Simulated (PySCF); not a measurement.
## C6H14OSi: excited-state calculation

System: C6H14OSi.
Method: TDDFT wB97X-D/def2-SVPD, vertical, gas phase, core orbitals frozen in the response (PySCF 2.14.0).

The geometry comes from this level: PBE0-D3(BJ)/def2-SVP.

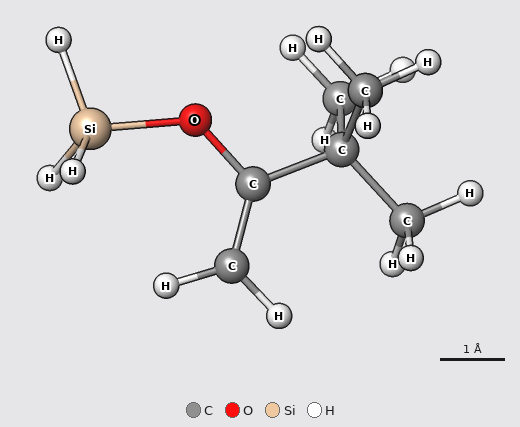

Fig. 1: The structure as given in the input (ball-and-stick view, seen at an oblique angle).

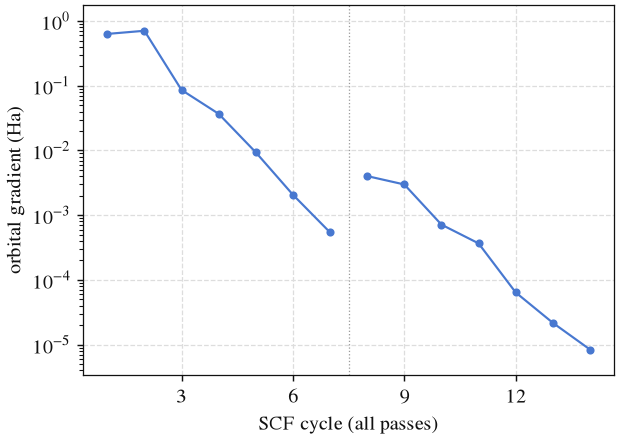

Fig. 2: Convergence of the self-consistent field: orbital gradient against the SCF cycle. The dotted line marks the change from a coarse to the final integration grid. The first 7 cycles use a coarse grid, the final grid takes over at cycle 8, and the field converges after 14 cycles in all.

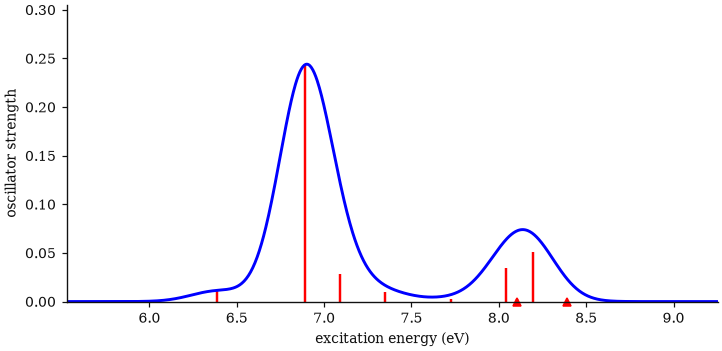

Fig. 3: Computed excitations as sticks (degenerate states added up, dark ones marked on the axis), with a Gaussian envelope of 0.35 eV full width at half maximum, scaled to the tallest. Of the 10 states the lowest lies at 6.39 eV (f = 0.011); the strongest line is at 6.89 eV, or 180 nm (f = 0.244).

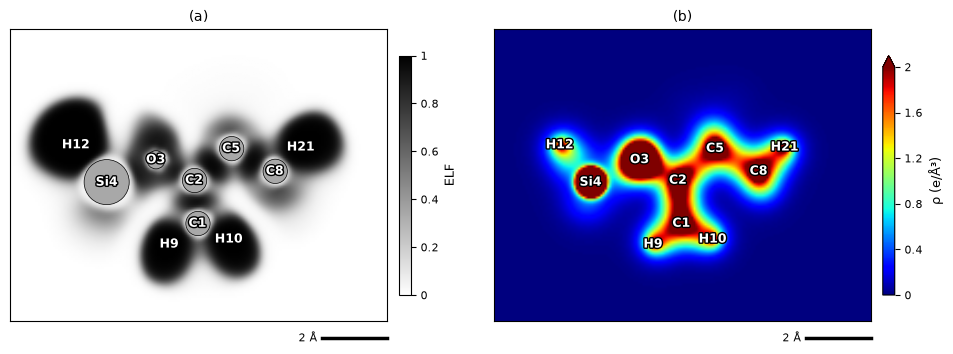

Fig. 4: (a) ELF; (b) total electron density on the plane of atoms C2, C5 and C8. Grey discs, where drawn, cover atomic cores. The plane passes through C, O, Si and H nuclei. C–H (1.09 Å): ρ is about 1.9 e/Å³ halfway; the ELF climbs to about 1 towards the hydrogen, as it does in any bond to H (a covalent bond by its length). C–C (1.52 Å): ρ at the midpoint is about 1.7 e/Å³; the ELF peaks at about 0.95 between the atoms (localised, shared-pair bonding).

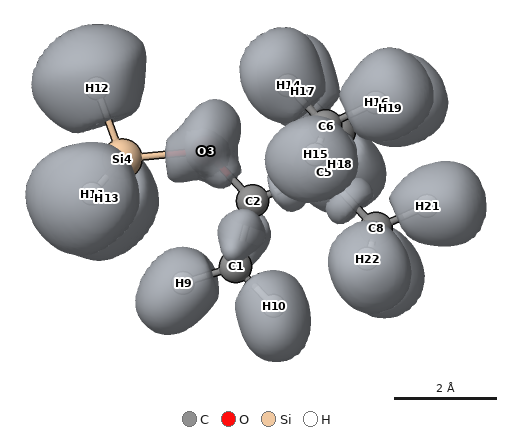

Fig. 5: Isosurface of the ELF at 0.75 (grey), seen face on. Only the valence region is drawn (cores and ρ < 0.01 e/Å³ removed). Along the contacts the grid gives the following. C–C (1.34 Å): the ELF peaks at about 0.95 between the atoms; a multiple bond by its length, whose ELF region spreads away from the axis.

The input that produced these results follows, with the program's output.

## Input file
```
{"job": {"kind": "uv", "xc": "wB97X-D", "basis": "def2-SVPD", "ip": true}, "charge": 0, "multiplicity": 1}
C      0.468606    -2.254051    -0.792922
C      0.087272    -1.007371    -0.483543
O      0.946451    -0.078050     0.012294
Si     2.580630    -0.272899     0.345634
C     -1.312720    -0.438113    -0.626486
C     -1.250001     0.765906    -1.577141
C     -1.788849     0.025846     0.757295
C     -2.289875    -1.471402    -1.179550
H      1.501016    -2.587402    -0.659997
H     -0.239427    -2.979206    -1.188537
H      3.332423    -0.635767    -0.891890
H      3.025534     1.048853     0.859611
H      2.784858    -1.333301     1.376535
H     -0.544687     1.522357    -1.205684
H     -0.924794     0.456235    -2.582420
H     -2.243576     1.232213    -1.666481
H     -1.092298     0.759943     1.185643
H     -1.863286    -0.824741     1.452469
H     -2.782470     0.494260     0.680458
H     -2.370545    -2.348171    -0.519113
H     -3.291850    -1.024303    -1.266217
H     -1.990383    -1.817533    -2.180517
```

The first line tells a small driver script what to run in PySCF; the rest is the geometry in Å.

Launch command:
```bash
OMP_NUM_THREADS=1 python <driver script> task.json out
```

## Log
```
coarse grid: 17912 points
cycle   1  E = -601.2092652942  dE =  8.320e-01  |g| = 6.324e-01  |ddm| = 1.242e+01
cycle   2  E = -601.2042836610  dE =  4.982e-03  |g| = 7.072e-01  |ddm| = 2.458e+00
cycle   3  E = -601.2932616031  dE = -8.898e-02  |g| = 8.617e-02  |ddm| = 1.078e+00
cycle   4  E = -601.2946198959  dE = -1.358e-03  |g| = 3.686e-02  |ddm| = 2.919e-01
cycle   5  E = -601.2949542784  dE = -3.344e-04  |g| = 9.370e-03  |ddm| = 1.173e-01
cycle   6  E = -601.2949752590  dE = -2.098e-05  |g| = 2.073e-03  |ddm| = 3.686e-02
cycle   7  E = -601.2949766121  dE = -1.353e-06  |g| = 5.429e-04  |ddm| = 9.968e-03
final grid: 165592 points
cycle   8  E = -601.3889711946  dE = -1.197e-04  |g| = 4.024e-03  |ddm| = 4.344e-01
cycle   9  E = -601.3889740617  dE = -2.867e-06  |g| = 2.986e-03  |ddm| = 4.075e-02
cycle  10  E = -601.3889758249  dE = -1.763e-06  |g| = 7.161e-04  |ddm| = 9.640e-03
cycle  11  E = -601.3889759191  dE = -9.425e-08  |g| = 3.674e-04  |ddm| = 3.534e-03
cycle  12  E = -601.3889759484  dE = -2.923e-08  |g| = 6.411e-05  |ddm| = 1.017e-03
cycle  13  E = -601.3889759495  dE = -1.165e-09  |g| = 2.176e-05  |ddm| = 2.748e-04
cycle  14  E = -601.3889759497  dE = -1.601e-10  |g| = 8.424e-06  |ddm| = 1.295e-04
converged SCF energy = -601.3889759497

Static polarisability (au): isotropic 103.320, principal 90.555 106.680 112.725

Singlet excitations
state   eV       nm        f      main configurations
  1   6.3867    194.1   0.01131   H->L 0.91
  2   6.8910    179.9   0.24405   H->L+2 0.94
  3   7.0880    174.9   0.02789   H->L+1 0.66, H->L+4 0.21
  4   7.3496    168.7   0.00933   H->L+4 0.57, H->L+6 0.23, H->L+1 0.14
  5   7.7250    160.5   0.00295   H->L+3 0.71, H->L+6 0.11
  6   8.0400    154.2   0.03458   H->L+5 0.81
  7   8.1039    153.0   0.00281   H-1->L+2 0.85
  8   8.1956    151.3   0.04678   H-1->L 0.51, H-5->L 0.25
  9   8.1971    151.3   0.00399   H->L+6 0.46, H->L+4 0.14, H->L+3 0.10
 10   8.3918    147.7   0.00026   H-2->L 0.42, H-4->L 0.32

Triplet excitations (Tamm-Dancoff, eV): 4.4765 6.3100 7.0231 7.2676
Vertical ionisation energy (delta-SCF) = 8.7104 eV
```

## Key numbers

| quantity | value |
| --- | --- |
| outcome | converged |
| total energy | −601.388976 hartree |
| HOMO | −8.63 eV |
| LUMO | 1.90 eV |
| dipole moment | 0.09 D |
| mean polarisability | 103.32 a.u. |
| vertical ionisation energy | 8.71 eV |
| lowest singlet excitation | 6.39 eV |
| hardware | 1 CPU thread, shared host |
| wall time | 5.6 min |
| peak memory | 1.3 GiB |

Hardware: one thread of Arm Neoverse N1. The machine was shared with other jobs.
